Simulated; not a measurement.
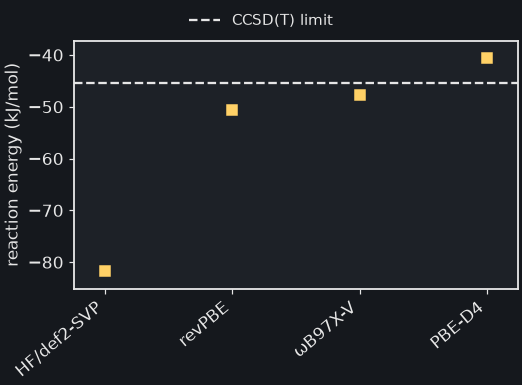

Electronic reaction energy of C₂H₇FSi (CC(F)[SiH3]) + H₂ ([H][H]) → C₂H₅F (CCF) + SiH₄ ([SiH4]) (SMILES in brackets) at several levels (functionals in def2-TZVPP unless a basis is named), isolated molecules at PBE0-D4 triple-zeta geometries, minima by their frequencies, no zero-point or thermal terms. The line is frozen-core CCSD(T) at the basis limit (MP2 extrapolated from triple and quadruple zeta, plus CCSD(T) less MP2 in a smaller set). No dispersion term is added to revPBE. The distance of HF/def2-SVP to the limit includes basis error. The limit lies 4.3 kJ/mol from CCSD(T)/def2-TZVPP, so the line itself is uncertain by a part of that.

> What range do the values span, the line included?

From −81.8 kJ/mol (HF/def2-SVP) to −40.6 kJ/mol (PBE-D4).

> Give the values.

```tsv
level	kJ/mol	less CCSD(T) limit
HF/def2-SVP	−81.8	−36.4
revPBE	−50.6	−5.1
ωB97X-V	−47.8	−2.4
PBE-D4	−40.6	4.9
CCSD(T) limit	−45.4	0.0
```
